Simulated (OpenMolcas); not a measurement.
## Excited-state calculation, with input and output: C₃H₃BN₂ (part 1 of 3)

C₃H₃BN₂, SMILES CB(C#N)C#N, computed with RASPT2/ANO-S-VDZ (OpenMolcas 26.06).

The geometry comes from this level: PBE0-D4/def2-TZVP.

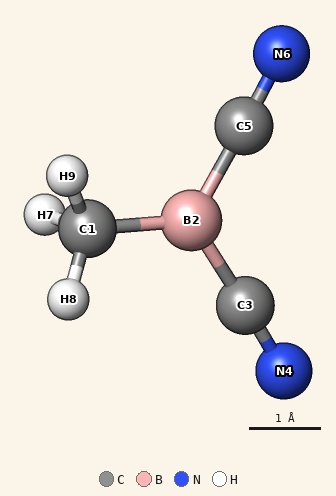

**Figure 1.** The structure (ball-and-stick view, seen at a tilt; atoms are numbered from 1 in the order of the input).

## Summary

- outcome: converged
- total energy: −249.360559 hartree
- CASSCF energy: −248.838875 hartree
- basis functions: 60
- hardware: 1 thread of AMD EPYC (Zen 3), 128 GiB of memory available, shared host
- wall time: 8.7 s
- peak memory: 0.39 GiB

## The input
```
* C3H3BN2 RASPT2

&GATEWAY
  Coord
  9
  angstrom
  C       -0.394000      -0.580900       0.985200
  B        0.161500       0.158400      -0.251000
  C        0.828000      -0.599000      -1.404100
  N        1.327400      -1.198500      -2.252300
  C        0.022200       1.676300      -0.406500
  N       -0.094800       2.819700      -0.490600
  H       -1.433900      -0.843700       0.730200
  H        0.116700      -1.521300       1.194100
  H       -0.444700       0.042800       1.878000
  Basis
  ANO-S-VDZ
  Group
  NoSym

&SEWARD

&RASSCF
  FileOrb
  $CurrDir/step2.RasOrb
  Spin
  1
  Nactel
  2 0 0
  Inactive
  19
  Ras2
  2
  CIRoot
  3 3 1
  OrbListing
  Nothing
  OrbAppear
  Compact

&CASPT2
  Multistate
  all
  NoMultistate
```

Launch command:
```bash
export MOLCAS_MEM=1860
pymolcas step13.inp > step13.log
```

## What the program printed
```
--- Start Module: gateway ---

                                              &GATEWAY

                       available to each process: 1.9 GB of memory, 1 thread

++    Symmetry information:
      ---------------------

                    Character Table for C1

                             E
                    a        1  x, y, xy, Rz, z, xz, Ry, yz, Rx, I
--

++    Basis set information:
      ----------------------

      Basis set label: C.ANO-S...3S2P.

      Electronic valence basis set:
      ------------------
      Associated Effective Charge   6.000000 au
      Associated Actual Charge      6.000000 au
      Nuclear Model: Point charge

      Shell  nPrim  nBasis  Cartesian Spherical Contaminant
         s      10       3        X
         p       6       2        X

      Basis set label: B.ANO-S...3S2P.

      Electronic valence basis set:
      ------------------
      Associated Effective Charge   5.000000 au
      Associated Actual Charge      5.000000 au
      Nuclear Model: Point charge

      Shell  nPrim  nBasis  Cartesian Spherical Contaminant
         s      10       3        X
         p       6       2        X

      Basis set label: C.ANO-S...3S2P.

      Electronic valence basis set:
      ------------------
      Associated Effective Charge   6.000000 au
      Associated Actual Charge      6.000000 au
      Nuclear Model: Point charge

      Shell  nPrim  nBasis  Cartesian Spherical Contaminant
         s      10       3        X
         p       6       2        X

      Basis set label: N.ANO-S...3S2P.

      Electronic valence basis set:
      ------------------
      Associated Effective Charge   7.000000 au
      Associated Actual Charge      7.000000 au
      Nuclear Model: Point charge

      Shell  nPrim  nBasis  Cartesian Spherical Contaminant
         s      10       3        X
         p       6       2        X

      Basis set label: C.ANO-S...3S2P.

      Electronic valence basis set:
      ------------------
      Associated Effective Charge   6.000000 au
      Associated Actual Charge      6.000000 au
      Nuclear Model: Point charge

      Shell  nPrim  nBasis  Cartesian Spherical Contaminant
         s      10       3        X
         p       6       2        X

      Basis set label: N.ANO-S...3S2P.

      Electronic valence basis set:
      ------------------
      Associated Effective Charge   7.000000 au
      Associated Actual Charge      7.000000 au
      Nuclear Model: Point charge

      Shell  nPrim  nBasis  Cartesian Spherical Contaminant
         s      10       3        X
         p       6       2        X

      Basis set label: H.ANO-S...2S.

      Electronic valence basis set:
      ------------------
      Associated Effective Charge   1.000000 au
      Associated Actual Charge      1.000000 au
      Nuclear Model: Point charge

      Shell  nPrim  nBasis  Cartesian Spherical Contaminant
         s       7       2        X
--

++    Molecular structure info:
      -------------------------

                    ************************************************
                    **** Cartesian Coordinates / bohr, angstrom ****
                    ************************************************

     Center  Label                x              y              z                     x              y              z
        1      C1              -0.744552      -1.097742       1.861758             -0.394000      -0.580900       0.985200
        2      B2               0.305191       0.299333      -0.474321              0.161500       0.158400      -0.251000
        3      C3               1.564693      -1.131946      -2.653364              0.828000      -0.599000      -1.404100
        4      N4               2.508422      -2.264837      -4.256230              1.327400      -1.198500      -2.252300
        5      C5               0.041952       3.167748      -0.768174              0.022200       1.676300      -0.406500
        6      N6              -0.179146       5.328461      -0.927100             -0.094800       2.819700      -0.490600
        7      H7              -2.709678      -1.594362       1.379878             -1.433900      -0.843700       0.730200
        8      H8               0.220531      -2.874840       2.256522              0.116700      -1.521300       1.194100
        9      H9              -0.840361       0.080880       3.548906             -0.444700       0.042800       1.878000

                    ***************************************
                    *    InterNuclear Distances / bohr    *
                    ***************************************

               1 C1            2 B2            3 C3            4 N4            5 C5            6 N6
    1 C1       0.000000
    2 B2       2.917369        0.000000
    3 C3       5.071500        2.895364        0.000000
    4 N4       7.026645        5.072675        2.177899        0.000000
    5 C5       5.072429        2.895419        4.935590        6.911077        0.000000
    6 N6       7.028050        5.072644        6.910703        8.715750        2.177802        0.000000
    7 H7       2.083401        4.014171        5.895009        7.709982        5.904514        7.723420
    8 H8       2.060413        4.188084        5.380654        6.929826        6.759700        8.808481
    9 H9       2.060290        4.188838        6.761907        8.811180        5.380000        6.928848

               7 H7            8 H8            9 H9
    7 H7       0.000000
    8 H8       3.315759        0.000000
    9 H9       3.317448        3.395885        0.000000

                    *******************************************
                    *    InterNuclear Distances / angstrom    *
                    *******************************************

               1 C1            2 B2            3 C3            4 N4            5 C5            6 N6
    1 C1       0.000000
    2 B2       1.543805        0.000000
    3 C3       2.683722        1.532161        0.000000
    4 N4       3.718340        2.684344        1.152495        0.000000
    5 C5       2.684214        1.532190        2.611802        3.657185        0.000000
    6 N6       3.719084        2.684328        3.656987        4.612176        1.152443        0.000000
    7 H7       1.102488        2.124208        3.119504        4.079947        3.124534        4.087058
    8 H8       1.090324        2.216239        2.847319        3.667106        3.577079        4.661247
    9 H9       1.090259        2.216638        3.578247        4.662675        2.846974        3.666588

               7 H7            8 H8            9 H9
    7 H7       0.000000
    8 H8       1.754624        0.000000
    9 H9       1.755518        1.797025        0.000000

                    **************************************
                    *    Valence Bond Angles / degree    *
                    **************************************
                          Atom centers                 Phi
                      2 B2       1 C1       7 H7       105.57
                      2 B2       1 C1       8 H8       113.45
                      2 B2       1 C1       9 H9       113.48
                      7 H7       1 C1       8 H8       106.29
                      7 H7       1 C1       9 H9       106.37
                      8 H8       1 C1       9 H9       111.00
                      1 C1       2 B2       3 C3       121.50
                      1 C1       2 B2       5 C5       121.53
                      3 C3       2 B2       5 C5       116.93
                      2 B2       3 C3       4 N4       178.24
                      2 B2       5 C5       6 N6       178.25

           ***************************************************************
           *              Valence Dihedral Angles / degree               *
           ***************************************************************
                    Atom centers                       Phi1     Phi2     Theta
           3 C3       2 B2       1 C1       7 H7        121.50   105.57   -88.48
           3 C3       2 B2       1 C1       8 H8        121.50   113.45    27.51
           3 C3       2 B2       1 C1       9 H9        121.50   113.48   155.41
           5 C5       2 B2       1 C1       7 H7        121.53   105.57    89.06
           5 C5       2 B2       1 C1       8 H8        121.53   113.45  -154.94
           5 C5       2 B2       1 C1       9 H9        121.53   113.48   -27.05
           1 C1       2 B2       3 C3       4 N4        121.50   178.24    -6.88
           1 C1       2 B2       5 C5       6 N6        121.53   178.25     8.12
           3 C3       2 B2       5 C5       6 N6        116.93   178.25  -174.23
           4 N4       3 C3       2 B2       5 C5        178.24   116.93   175.47
--

            Nuclear Potential Energy            159.29290534 au

--- Stop Module: gateway /rc=_RC_ALL_IS_WELL_ ---

--- Start Module: seward ---

                                              &SEWARD

                       available to each process: 1.9 GB of memory, 1 thread

               SEWARD will generate:
                  Multipole Moment integrals up to order  2
                  Kinetic Energy integrals
                  Nuclear Attraction integrals (point charge)
                  One-Electron Hamiltonian integrals
                  Velocity integrals
                  Orbital angular momentum around (  0.5506   0.6795  -1.1440 )
                  Velocity quadrupole around (  0.5506   0.6795  -1.1440 )
                  Two-Electron Repulsion integrals

                   Integrals are discarded if absolute value <: 1.00E-14
                   Integral cutoff threshold is set to       <: 1.00E-16

            Nuclear Potential Energy            159.29290534 au

      Basis set specifications :
      Symmetry species         a
      Basis functions           60

--- Stop Module: seward /rc=_RC_ALL_IS_WELL_ ---
--- Module seward spent 2 seconds ---

--- Start Module: rasscf ---

                                              &RASSCF

                       available to each process: 1.9 GB of memory, 1 thread

      Header of the ONEINT file:
      --------------------------

      OrdInt status: non-squared

      Cartesian coordinates in angstrom:
      -----------------------------------------------------
      No.  Label        X            Y            Z
      -----------------------------------------------------
       1   C1        -0.39400000  -0.58090000   0.98520000
       2   B2         0.16150000   0.15840000  -0.25100000
       3   C3         0.82800000  -0.59900000  -1.40410000
       4   N4         1.32740000  -1.19850000  -2.25230000
       5   C5         0.02220000   1.67630000  -0.40650000
       6   N6        -0.09480000   2.81970000  -0.49060000
       7   H7        -1.43390000  -0.84370000   0.73020000
       8   H8         0.11670000  -1.52130000   1.19410000
       9   H9        -0.44470000   0.04280000   1.87800000
      -----------------------------------------------------
      Nuclear repulsion energy =  159.29290534

++    Wave function specifications:
      -----------------------------

      Number of closed shell electrons          38
      Number of electrons in active shells       2
      Max number of holes in RAS1 space          0
      Max nr of electrons in RAS3 space          0
      Number of inactive orbitals               19
      Number of active orbitals                  2
      Number of secondary orbitals              39
      Spin quantum number                      0.0
      State symmetry                             1
--

++    Orbital specifications:
      -----------------------

      Symmetry species                           1
                                                 a
      Frozen orbitals                            0
      Inactive orbitals                         19
      Active orbitals                            2
      RAS1 orbitals                              0
      RAS2 orbitals                              2
      RAS3 orbitals                              0
      Secondary orbitals                        39
      Deleted orbitals                           0
      Number of basis functions                 60
--

++    CI expansion specifications:
      ----------------------------

      Number of CSFs                             3
      Number of spin combinations                3
      Number of determinants                     4
      Number of root(s) required                 3
      Root chosen for geometry opt.              3
      CI roots used                              1     2     3
      weights                                0.333 0.333 0.333
      highest root included in the CI            3
      max. size of the explicit Hamiltonian      3
--

++    Optimization specifications:
      ----------------------------

      RASSCF algorithm: Conventional
      Maximum number of macro iterations       200
      Maximum number of SX iterations          100
      Threshold for RASSCF energy            1.000E-08
      Threshold for max MO rotation          1.000E-01
      Threshold for max BLB element          1.000E-04
      Level shift parameter                  5.000E-01
      Make Quasi-Newton update
--

      The MO-coefficients are taken from the file:
      step2.RasOrb
      Title: RASSCF average (pseudo-natural) orbitals

      Total molecular charge    0.00

      ************************************************************************************************************************
      *                                            Wave function control section                                             *
      ************************************************************************************************************************

                                         RASSCF iterations: Energy and convergence statistics
                                         ----------------------------------------------------
```
